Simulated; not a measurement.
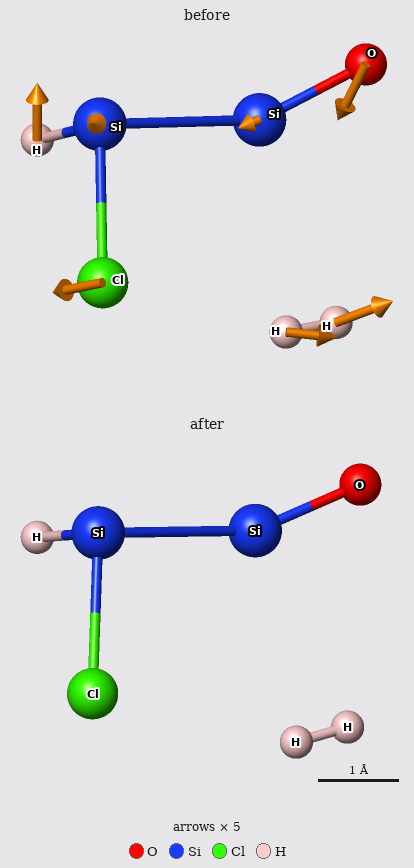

The structure of Si2H3OCl before (top) and after (bottom) a relaxation, at one scale. The orange arrows give the displacements, magnified 5 times.

Style: ball-and-stick. Shown at a tilt.

All numbers below come from RKS PBE0-D4/def2-TZVP.

Input
```yaml
crystal:
  periodic: [false, false, false]
  atoms:
    - {symbol: O, position_ang: [-0.950984, 1.308326, -2.213095]}
    - {symbol: Si, position_ang: [-0.397290, 0.966919, -0.809041]}
    - {symbol: Si, position_ang: [1.517108, 0.846412, 0.665500]}
    - {symbol: Cl, position_ang: [1.389899, -1.163109, 1.355399]}
    - {symbol: H, position_ang: [0.655808, 1.562174, 1.730917]}
    - {symbol: H, position_ang: [-1.357806, -1.616819, -0.613987]}
    - {symbol: H, position_ang: [-0.784546, -1.746443, -0.109059]}
basis:
  gaussian: {orbitals: def2-TZVP}
hamiltonian: {xc: pbe0, dispersion: d4}
relax: {f_tol: 0.005, max_steps: 200}
```

Command:
```bash
dft run in.yaml --threads 2 --pin off --events-out ev --progress --plain --max-ram 4352MiB
```

What changed between the two?

Answer. Over 21 geometry steps the energy falls by 0.071 eV. The largest force component goes from 1.9 to 0.004 eV/Å. The forces were under the threshold at step 10 (counted from 0), but the run went on from there. The largest moves after the best rigid fit, 0.18 Å, are those of O1 and Cl4. By element the largest moves are Cl 0.18 Å, O 0.18 Å, H 0.18 Å, Si 0.07 Å. Some distances before and after: O1–Si2 1.547 → 1.508 Å, Si3–Cl4 2.128 → 2.099 Å, H6–H7 0.775 → 0.751 Å, Si3–H5 1.546 → 1.524 Å. Bond angles that change, for instance: O1–Si2–Si3 147.9° → 152.4°, Si2–Si3–H5 87.5° → 85.3°. The run took 80 s on 2 threads of Arm Neoverse V2 (shared host).

Limits of the set-up: the start holds two separate molecules, 2.7 Å apart at their closest, whose relative position is a soft coordinate.
